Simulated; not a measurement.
Single-point calculation of CdI₃

System: CdI₃ (Pm-3m, 4 atoms in the cell).
Method: DFT, PBE, plane waves, norm-conserving potentials.

The structure was made by swapping elements on the sites of another compound; it need not be a known phase.

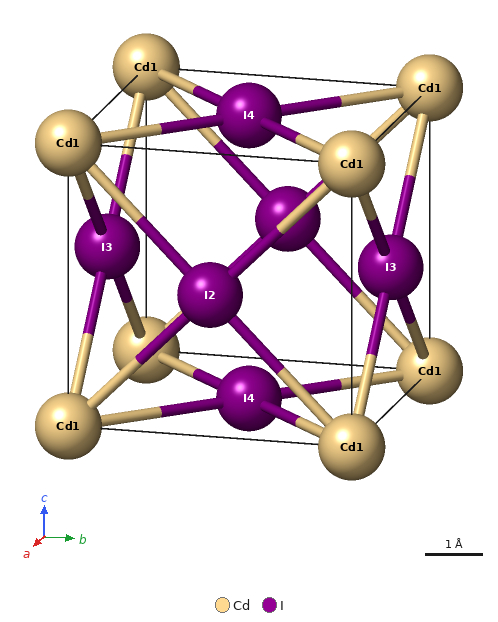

Figure 1. The structure (ball-and-stick view of the cell of the calculation, seen slightly off an axis; atoms are numbered from 1 in the order of the input).

### The input
```yaml
crystal:
  lattice:
    - [5.2022559264, 0.0, 0.0]
    - [0.0, 5.2022559264, 0.0]
    - [0.0, 0.0, 5.2022559264]
  atoms:
    - { symbol: Cd, position: [0.0, 0.0, 0.0] }
    - { symbol: I, position: [0.0, 0.5, 0.5] }
    - { symbol: I, position: [0.5, 0.0, 0.5] }
    - { symbol: I, position: [0.5, 0.5, 0.0] }
  symmetry: { detect: false }
kpoints:
  mp_grid: { grid: [10, 10, 10] }
hamiltonian:
  xc: pbe
  pseudopotentials: { kind: nc }
scf:
  occupations: { method: gaussian, width: 0.1 }
output:
  forces: true
  eigenvalues: true
  stress: true
```

Machine: 1 thread of Arm Neoverse V2, 24 GiB of memory available, shared host.

Launched with:
```bash
dft run input.yaml --threads 1 --pin off --max-ram 2560MiB --backend cpu --events-out ev --progress --plain --runs-dir out
```

### Log
```
Engine: dft, aarch64-unknown-linux-gnu
Pseudopotentials: kind: nc
Pseudopotential: Cd, nc, valence charge 20, recommended cutoff 1071 eV (normal), Cd.nc.paw
Pseudopotential: I, nc, valence charge 7, recommended cutoff 952.398519 eV (normal), I.nc.paw
Functional definition: PBE
  parameter kappa = 0.804
  parameter beta = 0.06672455060314922
  exchange = pbe_x(kappa = kappa, mu = beta*pi^2/3)
  correlation = pbe_c(beta = beta)
name one with --spill-dir DIR, on a local disk that has 693.2 MiB free on top of a fifth of its size, which is kept free (a 1 TiB disk: 205.48 GiB free)
with nothing else changed it takes a maximum of at least 2.77 GiB, with nothing to spare, and 3.05 GiB leaves up to a tenth: --max-ram 3.05GiB where that set the maximum, else more of the term that did, and with no share typed, where 3.05 GiB is over 0.88 of the host's memory or its container's limit, a share of 0.88 or more that holds the maximum too (--max-ram-frac F), where one does; The budget is ten elevenths of this run's memory maximum, which was set by `override`, `--max-ram`. Only more of that lifts it, as far as the next of its terms, where there is one: `probe`, the memory found free on the host or within its container's limit (plus what this process already holds); `hard-limit-fraction`, `--max-ram-frac`'s share of the host's memory or its container's limit, at most the whole. Or run on fewer --threads (every phase holds memory for each worker), or reduce the deck (k-points, bands, cutoff, basis.xc_grid; a resume cannot: its deck is fixed); --dry-run prints the memory plan (there is none under scf.eigensolver.kind: dense, nor of a phonons: deck that is refused for the q-mesh of its integrals; under relax.cell it leaves out what runs after the relaxation; the manual's page Python interface lists what else it leaves out, under The engine at run.memory_plan())
```

### Outcome

| quantity | value |
| --- | --- |
| outcome | refused by the program |
| space group (tolerance 0.01 Å) | Pm-3m (221) |

### Diagnosis

Settings chosen away from the usual ones: crystal.symmetry set to {"detect": false}; hamiltonian.pseudopotentials set to {"kind": "nc"}; basis.ecutwfc removed. The program refused the input: “memory limit exceeded: the `cold-start seed` phase needs 2.77 GiB against the run's memory maximum of 2.50 GiB; largest carriers: wavefunctions 2.10 GiB, plane-wave basis 0.34 GiB, unmodelled-tail allowance 0.28 GiB, ion tables 0.04 GiB, trial-orbital tables 0.01 GiB …”

Cost: the run behind this (4 atoms in its input) lasted 13 s of wall time on one thread of Arm Neoverse V2. The machine was shared, so the time is rough. The program was a development build.
